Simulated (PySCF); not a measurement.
## GeNH$_{3}$ClF: property calculation

- system: GeNH$_{3}$ClF
- method: SVWN5/ccECP-cc-pVDZ, RKS, core potentials ccecp (PySCF 2.14.0)

The geometry comes from this level: PBE0-D4/def2-TZVP.

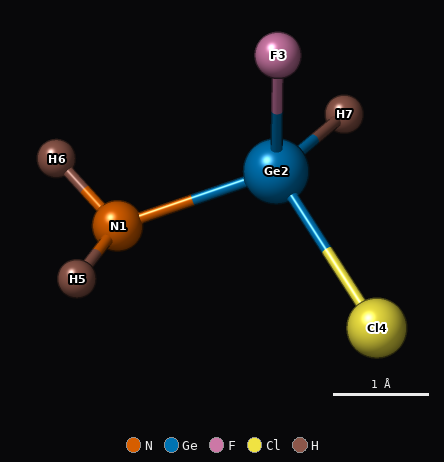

*The input geometry (ball-and-stick view, seen at a tilt; atoms are numbered from 1 in the order of the input). Sticks mark near contacts.*

Bond lengths as drawn: Cl–Ge 2.13 Å, F–Ge 1.74 Å, Ge–H 1.52 Å, Ge–N 1.80 Å and H–N 1.01 Å.

Summary

```csv
quantity,value
outcome,converged
total energy,−54.653569 hartree
basis functions,67
HOMO,−6.82 eV
LUMO,−0.76 eV
dipole moment,2.59 D
hardware,"1 thread of Intel Xeon @ 2.50GHz (Skylake/Cascade Lake), 189 GiB of memory available, shared host"
wall time,20 s
peak memory,0.22 GiB
```

Input (calc.py)
```python
from pyscf import gto, dft

mol = gto.Mole()
mol.atom = 'start.xyz'
mol.verbose = 3
mol.max_memory = 1860
mol.charge = 0
mol.spin = 0
mol.ecp = 'ccecp'
mol.basis = 'ccecp-cc-pvdz'
mol.build()

mf = dft.RKS(mol)
mf.xc = 'svwn'
mf.grids.level = 4
mf.conv_tol = 1e-10
mf.kernel()
if not mf.converged:
    mf = mf.newton().run(mf.mo_coeff, mf.mo_occ)

e_tot = mf.e_tot
print('E = %.10f Eh' % e_tot)
dip = mf.dip_moment()
pop, q = mf.mulliken_pop()
quad = mf.quad_moment()
```

File start.xyz
```
7

N     -0.588700     1.020200    -0.150600
Ge     0.392900    -0.492200    -0.136800
F      1.169400    -0.760300     1.394300
Cl    -0.962200    -2.118500    -0.367300
H     -1.430800     0.987400     0.406400
H     -0.080300     1.872400     0.039300
H      1.499500    -0.509000    -1.185400
```

Run as:
```bash
OMP_NUM_THREADS=1 python calc.py
```

Output
```
converged SCF energy = -54.6535689179745
E = -54.6535689180 Eh
Dipole moment(X, Y, Z, Debye): -0.05843,  2.50525, -0.65956
 ** Mulliken pop  **
pop of  0 N 2s            1.66372
pop of  0 N 3s           -0.27082
pop of  0 N 2px           1.32746
pop of  0 N 2py           1.30699
pop of  0 N 2pz           1.54072
pop of  0 N 3px          -0.13156
pop of  0 N 3py          -0.16757
pop of  0 N 3pz           0.08084
pop of  0 N 3dxy          0.00369
pop of  0 N 3dyz          0.00171
pop of  0 N 3dz^2         0.00184
pop of  0 N 3dxz          0.00481
pop of  0 N 3dx2-y2       0.00134
pop of  1 Ge 4s           1.42826
pop of  1 Ge 5s          -0.21442
pop of  1 Ge 4px          0.90770
pop of  1 Ge 4py          0.79958
pop of  1 Ge 4pz          0.81290
pop of  1 Ge 5px         -0.29267
pop of  1 Ge 5py         -0.24397
pop of  1 Ge 5pz         -0.20694
pop of  1 Ge 4dxy         0.07420
pop of  1 Ge 4dyz         0.07925
pop of  1 Ge 4dz^2        0.06701
pop of  1 Ge 4dxz         0.08845
pop of  1 Ge 4dx2-y2      0.06965
pop of  2 F 2s            1.89123
pop of  2 F 3s            0.03514
pop of  2 F 2px           1.82426
pop of  2 F 2py           1.85608
pop of  2 F 2pz           1.72178
pop of  2 F 3px           0.01111
pop of  2 F 3py           0.02926
pop of  2 F 3pz          -0.03907
pop of  2 F 3dxy          0.00013
pop of  2 F 3dyz          0.00046
pop of  2 F 3dz^2         0.00083
pop of  2 F 3dxz          0.00078
pop of  2 F 3dx2-y2       0.00013
pop of  3 Cl 3s           1.96916
pop of  3 Cl 4s          -0.00494
pop of  3 Cl 3px          1.74285
pop of  3 Cl 3py          1.65751
pop of  3 Cl 3pz          1.95379
pop of  3 Cl 4px         -0.01556
pop of  3 Cl 4py         -0.00228
pop of  3 Cl 4pz         -0.05147
pop of  3 Cl 3dxy         0.00785
pop of  3 Cl 3dyz         0.00206
pop of  3 Cl 3dz^2        0.00264
pop of  3 Cl 3dxz         0.00136
pop of  3 Cl 3dx2-y2      0.00309
pop of  4 H 1s            1.13487
pop of  4 H 2s           -0.36437
pop of  4 H 2px           0.01958
pop of  4 H 2py           0.01118
pop of  4 H 2pz           0.01683
pop of  5 H 1s            1.14050
pop of  5 H 2s           -0.36702
pop of  5 H 2px           0.01381
pop of  5 H 2py           0.01914
pop of  5 H 2pz           0.01493
pop of  6 H 1s            1.27614
pop of  6 H 2s           -0.25707
pop of  6 H 2px           0.00562
pop of  6 H 2py           0.00055
pop of  6 H 2pz           0.00496
 ** Mulliken atomic charges  **
charge of    0N =     -0.36316
charge of    1Ge =      0.63098
charge of    2F =     -0.33212
charge of    3Cl =     -0.26606
charge of    4H =      0.18191
charge of    5H =      0.17864
charge of    6H =     -0.03019
Traceless quadrupole moment (Debye*A):
```

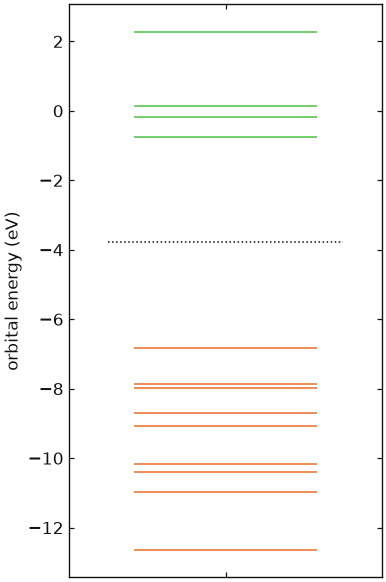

*Orbital energies near the frontier; the dotted line parts filled from empty levels, and levels within 0.02 eV of each other stand side by side.*

Highest filled −6.82 eV, lowest empty −0.76 eV, 6.06 eV apart.
